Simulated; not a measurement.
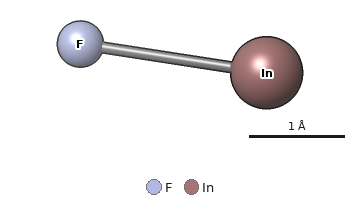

Figure 1. The structure as given in the input (ball-and-stick view, seen at an oblique angle). Sticks mark near contacts. Bond lengths as drawn: F–In 2.01 Å.

**Run report: InF (charge +1), geometry relaxation**

- system: InF, charge +1, multiplicity 2
- method: B3LYP/def2-TZVP, UKS, dispersion D4, core potentials def2-TZVP

The geometry was optimised with B3LYP-D4/def2-TZVP. Figures and captions count atoms from 1; the log counts them from 0 in places.

## Log
```
The last accepted step is kept in runs//last_step.txt (removed where the run ends without a failure and the disk answers)
Functional definition: B3LYP
  name "B3LYP"
  parameter a0 = 0.2
  parameter ax = 0.72
  parameter ac = 0.81
  exchange = (1 - a0 - ax)*slater_x + ax*b88_x + a0*exact_x
  correlation = (1 - ac)*vwn_rpa_c + ac*lyp_c
621 factors; their error is unknown
mean field evaluation 1: about -7863.2785 eV, gradient 8.5e1 eV
mean field evaluation 2: about -7557.4243 eV, gradient 1.7e2 eV
mean field evaluation 4: about -7883.5120 eV, gradient 2.3e1 eV
mean field evaluation 8: about -7885.4253 eV, gradient 2.6e-1 eV
mean field evaluation 16: about -7885.4777 eV, gradient 1.0e-3 eV
mean field -7885.47765467 eV, -289.7859588405 hartree, gradient 7.9e-6 eV, S^2 0.757324; 1 other end points of the search recorded, 0 dependent functions left out
the calculation of the forces begins
reference -7885.47782719 eV, -289.7859651806 hartree; 15, 14 occupied and 66, 67 virtual orbitals, 621 factors
relax step   1: F+E_penalty+E_count = -7885.50600016 eV  Δ(F+E_penalty+E_count) = +0.000e0 eV  max|allowed force component| = 9.842e-1 eV/Å  Δτ_max = 0.0000 Å  (47 SCF iters, accepted)
these checks for a lower state are left out or cut short: starts, cluster_reference, orbital_swaps, neighbouring_geometries, increment
621 factors; their error is unknown
mean field evaluation 32: about -7885.5129 eV, gradient 9.3e-6 eV
mean field -7885.51287206 eV, -289.7872530556 hartree, gradient 9.3e-6 eV, S^2 0.756037; 0 other end points of the search recorded, 0 dependent functions left out
the calculation of the forces begins
reference -7885.51304495 eV, -289.7872594092 hartree; 15, 14 occupied and 66, 67 virtual orbitals, 621 factors
relax step   2: F+E_penalty+E_count = -7885.54133926 eV  Δ(F+E_penalty+E_count) = -3.534e-2 eV  max|allowed force component| = 3.810e-1 eV/Å  Δτ_max = 0.0251 Å  (38 SCF iters, accepted)
these checks for a lower state are left out or cut short: starts, cluster_reference, orbital_swaps, neighbouring_geometries, increment
621 factors; their error is unknown
mean field -7885.51732153 eV, -289.7874165705 hartree, gradient 2.5e-5 eV, S^2 0.755366; 0 other end points of the search recorded, 0 dependent functions left out
the calculation of the forces begins
reference -7885.51749464 eV, -289.7874229322 hartree; 15, 14 occupied and 66, 67 virtual orbitals, 621 factors
relax step   3: F+E_penalty+E_count = -7885.54586076 eV  Δ(F+E_penalty+E_count) = -4.521e-3 eV  max|allowed force component| = 8.256e-2 eV/Å  Δτ_max = 0.0144 Å  (35 SCF iters, accepted)
these checks for a lower state are left out or cut short: starts, cluster_reference, orbital_swaps, neighbouring_geometries, increment
621 factors; their error is unknown
mean field -7885.51752716 eV, -289.7874241273 hartree, gradient 2.4e-5 eV, S^2 0.755472; 0 other end points of the search recorded, 0 dependent functions left out
the calculation of the forces begins
reference -7885.51770023 eV, -289.7874304877 hartree; 15, 14 occupied and 66, 67 virtual orbitals, 621 factors
relax step   4: F+E_penalty+E_count = -7885.54605440 eV  Δ(F+E_penalty+E_count) = -1.936e-4 eV  max|allowed force component| = 5.174e-4 eV/Å  Δτ_max = 0.0024 Å  (40 SCF iters, accepted)
621 factors; their error is unknown
mean field evaluation 64: about -7885.5175 eV, gradient 7.0e-4 eV
```

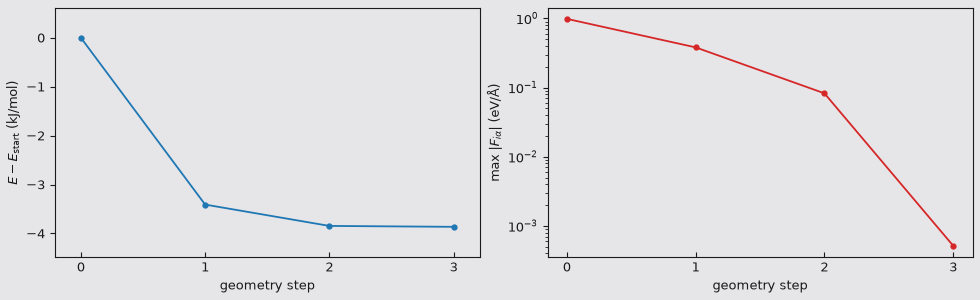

Figure 2. Progress of the relaxation, step by step (the first geometry is step 0 here and step 1 in the log).

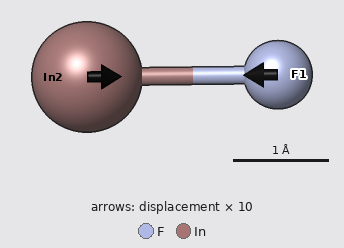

Figure 3. The starting structure with the displacements as black arrows, magnified 10 times (ball-and-stick view, seen at a tilt). The two geometries are laid on each other by the best rigid fit. The energy falls by 3.86 kJ/mol in 3 geometry steps. The largest force component goes from 0.98 to 0.00052 eV/Å. The largest moves after the best rigid fit, 0.037 Å, are those of F1 and In2. By element the largest moves are F 0.037 Å, In 0.037 Å. Among the contacts that change: F1–In2 2.011 → 1.936 Å. (Atoms are counted from 1 in the order of the input.)

```
mean field -7885.51752716 eV, -289.7874241273 hartree, gradient 2.5e-5 eV, S^2 0.755472; 1 other end points of the search recorded, 0 dependent functions left out
the calculation of the forces begins
reference -7885.51770023 eV, -289.7874304877 hartree; 15, 14 occupied and 66, 67 virtual orbitals, 621 factors
Total energy: -7885.54622748 eV, -289.7884788446 hartree
Atom 0 at     0.000000     0.000000     0.044517 Å, force     0.000000     0.000000     0.000517 eV/Å
Atom 1 at    -0.000000    -0.000000     1.980973 Å, force    -0.000000    -0.000000    -0.000517 eV/Å
Dipole moment:     0.000000    -0.000000     0.775965 e Å
```

## Trajectory as extended XYZ (Å, eV, eV/Å), 4 frames, from step=1 to step=4
```
2
Properties=species:S:1:pos:R:3:forces:R:3 step=1 energy=-7885.50600
F     0.0000    0.0000    0.0074    0.0000   0.0000   0.9842
In    0.0000    0.0000    2.0181    0.0000   0.0000  -0.9842
2
Properties=species:S:1:pos:R:3:forces:R:3 step=2 energy=-7885.54134
F     0.0000    0.0000    0.0325    0.0000   0.0000   0.3810
In    0.0000    0.0000    1.9930    0.0000   0.0000  -0.3810
2
Properties=species:S:1:pos:R:3:forces:R:3 step=3 energy=-7885.54586
F     0.0000    0.0000    0.0469    0.0000   0.0000  -0.0826
In    0.0000    0.0000    1.9786    0.0000   0.0000   0.0826
2
Properties=species:S:1:pos:R:3:forces:R:3 step=4 energy=-7885.54605
F     0.0000    0.0000    0.0445    0.0000   0.0000   0.0005
In    0.0000    0.0000    1.9810    0.0000   0.0000  -0.0005
```

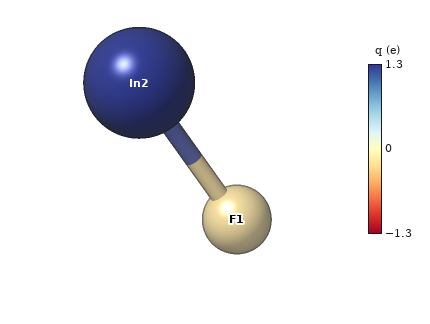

Figure 4. Mulliken charges, as the colour of each atom (ball-and-stick view, seen at an oblique angle; atoms are numbered from 1 in the order of the input). By element: F −0.26 and In +1.26 e.

This output came from the following input.

## The input
```yaml
crystal:
  periodic: [false, false, false]
  atoms:
    - {symbol: F, position_ang: [0.000000, -0.000000, 0.007355]}
    - {symbol: In, position_ang: [-0.000000, 0.000000, 2.018135]}
basis:
  gaussian:
    orbitals: def2-TZVP
total_charge: 1
magnetization:
  spin_polarized: true
  initial_magnetization: 1
hamiltonian:
  xc: {name: B3LYP}
  dispersion: d4
relax: {}
```

Command:
```bash
dft run job.yaml --threads 1 --pin off --max-ram 3480MiB --events-out events.jsonl --progress --plain --runs-dir runs
```

## Key numbers

| quantity | value |
| --- | --- |
| outcome | converged |
| total energy | −289.788479 hartree |
| SCF energy | −289.787430 hartree |
| dispersion energy | −0.001048 hartree |
| basis functions | 81 |
| largest force | 0.001 eV/Å |
| ⟨S²⟩ | 0.755 |
| SCF solution under orbital rotations | stable |
| hardware | 1 thread of Arm Neoverse V1, 24 GiB of memory available, shared host |
| wall time | 15 s |
| peak memory | 0.14 GiB |
